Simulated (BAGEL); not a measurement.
**C2H5S (SMILES C[CH]S): UHF/6-31G(d) (density fitting with qzvpp-jkfit, spherical functions)**

What is the electronic atomisation energy of C2H5S at UHF/6-31G* (density fitting with qzvpp-jkfit, spherical functions)? 

The results are computed with BAGEL 1.2.2.

12 further runs of the same task are left out: 12 set aside as unsound or not needed.

### Step 1. The system as given

C2H5S: 8 atoms, total charge 0, spin state doublet. SMILES: `C[CH]S`. The shape is that of a GFN2-xTB optimisation. This is one conformer, not always the lowest.

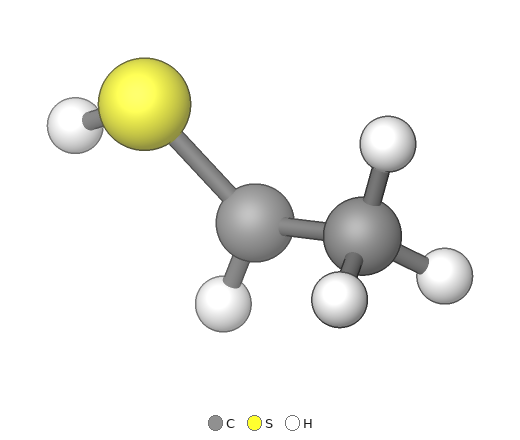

Viewed from a chosen angle; carbon grey, sulfur yellow, hydrogen white.

### Step 2. A single-point energy at UHF/6-31G(d) (density fitting with qzvpp-jkfit, spherical functions)

Contents of input.json:

```json
{ "bagel": [

{
  "title": "molecule",
  "basis": "6-31gs.json",
  "df_basis": "qzvpp-jkfit",
  "angstrom": "true",
  "geometry": [
    { "atom": "C", "xyz": [      -0.536270,       0.815100,      -0.374440 ] },
    { "atom": "C", "xyz": [       0.000820,      -0.503970,       0.026670 ] },
    { "atom": "S", "xyz": [       1.290910,      -0.560220,       1.178140 ] },
    { "atom": "H", "xyz": [      -1.584510,       0.720560,      -0.659330 ] },
    { "atom": "H", "xyz": [      -0.002500,       1.235360,      -1.235850 ] },
    { "atom": "H", "xyz": [      -0.453840,       1.524320,       0.446660 ] },
    { "atom": "H", "xyz": [      -0.080980,      -1.341030,      -0.643090 ] },
    { "atom": "H", "xyz": [       1.366380,      -1.890110,       1.261240 ] }
  ]
},

{
  "title": "uhf",
  "nopen": 1
},

{
  "title": "print",
  "file": "orbitals.molden",
  "orbitals": "true"
}

]}
```

The basis set 6-31G* is read from a file made from the Basis Set Exchange's data (not shown).

Command:

```sh
$ BAGEL_NUM_THREADS=1 BAGEL input.json > input.out
```

What it wrote:

```text
* using 1 threads per process

  ===============================================================
  ===============================================================

  *** Geometry ***

  { "atom" : "C", "xyz" : [     -1.013403,      1.540316,     -0.707589 ] },
  { "atom" : "C", "xyz" : [      0.001550,     -0.952365,      0.050399 ] },
  { "atom" : "S", "xyz" : [      2.439466,     -1.058662,      2.226362 ] },
  { "atom" : "H", "xyz" : [     -2.994290,      1.361661,     -1.245953 ] },
  { "atom" : "H", "xyz" : [     -0.004724,      2.334492,     -2.335418 ] },
  { "atom" : "H", "xyz" : [     -0.857633,      2.880547,      0.844065 ] },
  { "atom" : "H", "xyz" : [     -0.153030,     -2.534179,     -1.215264 ] },
  { "atom" : "H", "xyz" : [      2.582084,     -3.571790,      2.383398 ] },

  Number of auxiliary basis functions:      368

  Since a DF basis is specified, we compute 2- and 3-index integrals:
    o Being stored without compression. Storage requirement is 0.009 GB

  Number of basis functions:       56
  Number of electrons      :       33

    * METHOD: MOLECULE                             0.12

  *** Open-shell HF ***

  === Nuclear Repulsion ===
   100.2815299881

      * DIIS with orbital gradients will be used.

  === UHF iteration (6-31gs.json) ===
      0       -476.01745980          0.03199265           0.04
      1       -476.09146921          0.01237055           0.04
      2       -476.10390917          0.00588538           0.04
      3       -476.10709223          0.00160255           0.03
      4       -476.10816388          0.00053167           0.04
      5       -476.10836717          0.00026469           0.03
      6       -476.10843799          0.00005170           0.03
      7       -476.10844472          0.00001967           0.04
      8       -476.10844679          0.00000744           0.04
      9       -476.10844726          0.00000428           0.04
     10       -476.10844741          0.00000225           0.04
     11       -476.10844746          0.00000094           0.03
     12       -476.10844746          0.00000036           0.03
     13       -476.10844746          0.00000015           0.03
     14       -476.10844746          0.00000007           0.04
     15       -476.10844746          0.00000003           0.03
     16       -476.10844746          0.00000002           0.03
     17       -476.10844746          0.00000001           0.03
    * SCF iteration converged.

    * S^2 (UHF) is 0.7647

    * Permanent dipole moment:
           (    0.263414,     0.271820,     0.379449) a.u.

    * METHOD: UHF                                  0.71

    * METHOD: PRINT                                0.01

  ===============================================================
```

Run time: 0.94 s. Hardware: 1 thread of Arm Neoverse V1, shared host.

### Step 3. The C atom

Contents of calc.json:

```json
{ "bagel" : [

{
  "title" : "molecule",
  "basis" : "6-31gs.json",
  "df_basis" : "qzvpp-jkfit",
  "angstrom" : true,
  "geometry" : [
    { "atom" : "C", "xyz" : [       0.000000,       0.000000,       0.000000 ] }
  ]
},

{
  "title" : "uhf",
  "nopen" : 2
},

{
  "title" : "print",
  "file" : "orbitals.molden",
  "orbitals" : true
}

]}
```

The basis set 6-31G* is read from a file made from the Basis Set Exchange's data (not shown).

Command:

```sh
$ BAGEL_NUM_THREADS=1 BAGEL calc.json > calc.out
```

What it wrote:

```text
* using 1 threads per process

  ===============================================================
  ===============================================================

  *** Geometry ***

  { "atom" : "C", "xyz" : [      0.000000,      0.000000,      0.000000 ] },

  Number of auxiliary basis functions:       75

  Since a DF basis is specified, we compute 2- and 3-index integrals:
    o Being stored without compression. Storage requirement is 0.000 GB

  Number of basis functions:       14
  Number of electrons      :        6

    * METHOD: MOLECULE                             0.01

  *** Open-shell HF ***

  === Nuclear Repulsion ===
     0.0000000000

      * DIIS with orbital gradients will be used.

  === UHF iteration (6-31gs.json) ===
      0        -37.66117580          0.01874557           0.00
      1        -37.67797810          0.00625814           0.00
      2        -37.68011489          0.00248107           0.00
      3        -37.68056677          0.00007728           0.00
      4        -37.68057114          0.00001903           0.00
      5        -37.68057148          0.00000256           0.00
      6        -37.68057148          0.00000067           0.00
      7        -37.68057148          0.00000000           0.00
    * SCF iteration converged.

    * S^2 (UHF) is 2.0047

    * Permanent dipole moment:
           (   -0.000000,    -0.000000,    -0.000000) a.u.

    * METHOD: UHF                                  0.02

    * METHOD: PRINT                                0.00

  ===============================================================
```

Run time: 0.16 s. Hardware: 1 thread of Arm Neoverse V1, shared host.

### Step 4. The H atom

Contents of hf.json:

```json
{ "bagel": [

{
  "title": "molecule",
  "basis": "6-31gs.json",
  "df_basis": "qzvpp-jkfit",
  "angstrom": true,
  "geometry": [
    { "atom": "H", "xyz": [       0.000000,       0.000000,       0.000000 ] }
  ]
},

{
  "title": "uhf",
  "charge": 0,
  "nopen": 1
},

{
  "title": "print",
  "file": "orbitals.molden",
  "orbitals": true
}

]}
```

The basis set 6-31G* is read from a file made from the Basis Set Exchange's data (not shown).

Run the same way, it converges to -0.49823 Eh (log not shown).

### Step 5. The S atom

Contents of input.json:

```json
{ "bagel": [

{
  "title": "molecule",
  "basis": "6-31gs.json",
  "df_basis": "qzvpp-jkfit",
  "angstrom": true,
  "geometry": [
    { "atom": "S", "xyz": [    0.000000,    0.000000,    0.000000 ] }
  ]
},
{
  "title": "uhf",
  "nopen": 2
},
{
  "title": "print",
  "file": "orbitals.molden",
  "orbitals": true
}

]}
```

The basis set 6-31G* is read from a file made from the Basis Set Exchange's data (not shown).

Run the same way, it converges to -397.47465 Eh (log not shown).

### Step 6. Summary of results

At UHF/6-31G* (density fitting with qzvpp-jkfit, spherical functions):

| quantity | value |
| --- | --- |
| molecule: total energy | -476.10845 Eh |
| molecule: dipole moment | 1.36 D |
| molecule: ⟨S²⟩ | 0.765 |
| C atom: total energy | -37.68057 Eh |
| C atom: dipole moment | 0.00 D |
| C atom: ⟨S²⟩ | 2.005 |
| H atom: total energy | -0.49823 Eh |
| H atom: dipole moment | 0.00 D |
| H atom: ⟨S²⟩ | 0.750 |
| S atom: total energy | -397.47465 Eh |
| S atom: dipole moment | 0.00 D |
| S atom: ⟨S²⟩ | 2.006 |
| electronic atomisation energy | 21.265 eV |

In words: Taking the molecule apart into free atoms costs 21.27 eV (490 kcal/mol), before zero-point energy and without spin-orbit coupling. Hartree–Fock lacks the correlation of the bonding pairs, which as a rule makes this value much too low; in minimal bases other errors can mask that.
